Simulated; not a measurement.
```yaml
atoms:
  - { symbol: C, position_ang: [1.8168, 0.0855, -1.2523] }
  - { symbol: C, position_ang: [1.2627, -0.1020, 0.1513] }
  - { symbol: N, position_ang: [-0.1706, -0.3019, 0.1941] }
  - { symbol: C, position_ang: [-0.6426, -1.5559, -0.3550] }
  - { symbol: Zr, position_ang: [-1.6430, 0.8278, 0.9103] }
  - { symbol: O, position_ang: [-0.8232, 2.4062, 1.5857] }
  - { symbol: Cl, position_ang: [-3.1376, 1.2698, -0.8798] }
  - { symbol: Cl, position_ang: [-2.7446, -0.4206, 2.6027] }
  - { symbol: H, position_ang: [1.6541, -0.7963, -1.8749] }
  - { symbol: H, position_ang: [2.8935, 0.2651, -1.2105] }
  - { symbol: H, position_ang: [1.3444, 0.9398, -1.7421] }
  - { symbol: H, position_ang: [1.7594, -0.9568, 0.6332] }
  - { symbol: H, position_ang: [1.4998, 0.7786, 0.7547] }
  - { symbol: H, position_ang: [-1.7288, -1.6548, -0.2225] }
  - { symbol: H, position_ang: [-0.4516, -1.6403, -1.4303] }
  - { symbol: H, position_ang: [-0.1827, -2.4112, 0.1561] }
  - { symbol: H, position_ang: [-0.7059, 3.2671, 1.9794] }
```

Geometry: PBE0-D4/def2-TZVP; core potentials replace the inner electrons of Zr.

The calculation used an electronic-structure code, RKS PBE0-D4/def2-TZVPP.

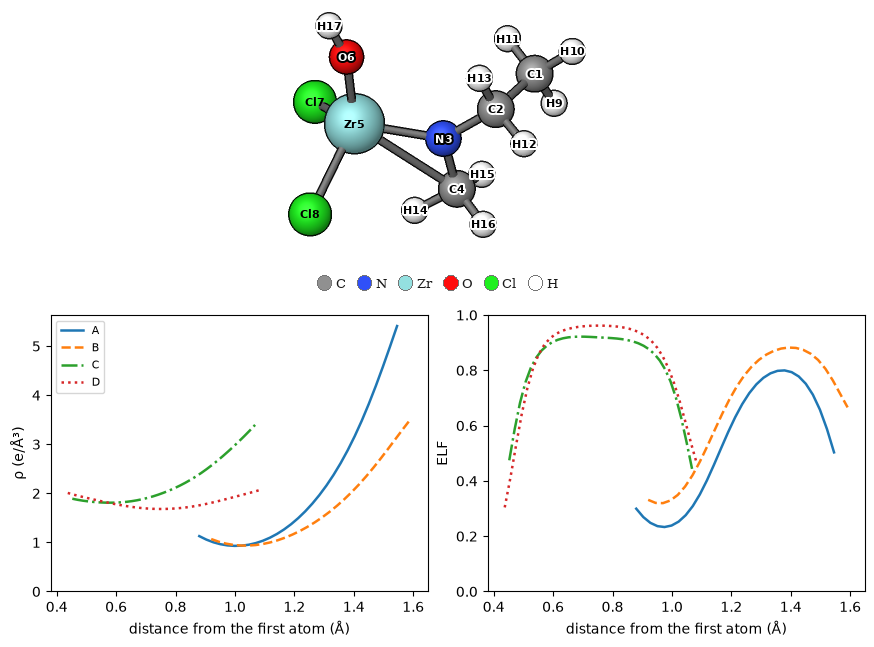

C$_{3}$H$_{9}$Cl$_{2}$NOZr. Electron density and electron localisation function along straight lines between neighbouring atoms. The curves leave out the atomic cores. The structure is drawn too.

Q: Which curve belongs to which contact (C–C, C–N, Zr–N and Zr–O)? The first atom named is at distance zero.

A: Curve A: Zr–O (1.90 Å): the density is about 0.96 e/Å³ at the midpoint; the ELF peaks at about 0.80 in the valence shell of O, 0.5 Å from its nucleus, and drops to about 0.25 between the two atoms. Curve B: Zr–N (1.99 Å): ρ is about 0.95 e/Å³ halfway; the ELF peaks at about 0.90 in the valence shell of N, 0.6 Å from its nucleus, and drops to about 0.30 between the two atoms. Curve C: C–N (1.45 Å): ρ at the midpoint is about 1.9 e/Å³; the ELF peaks at about 0.90 between the atoms: localised, covalent bonding. Curve D: C–C (1.52 Å): ρ at the midpoint is about 1.7 e/Å³; the ELF peaks at about 0.95 between the atoms: a shared electron pair.

The PBE0-D4/def2-TZVPP single point behind this (17 atoms in its input) took 4.4 s of wall time on one NVIDIA H100 GPU, with 4 threads of AMD EPYC 7R13. The command was `dft run in.yaml --threads 4 --pin off --events-out ev --progress --plain --max-ram 46080MiB --backend cuda --devices 0, --max-vram 37GiB`. The host and GPU were shared, so the time is rough. The program was a development build.
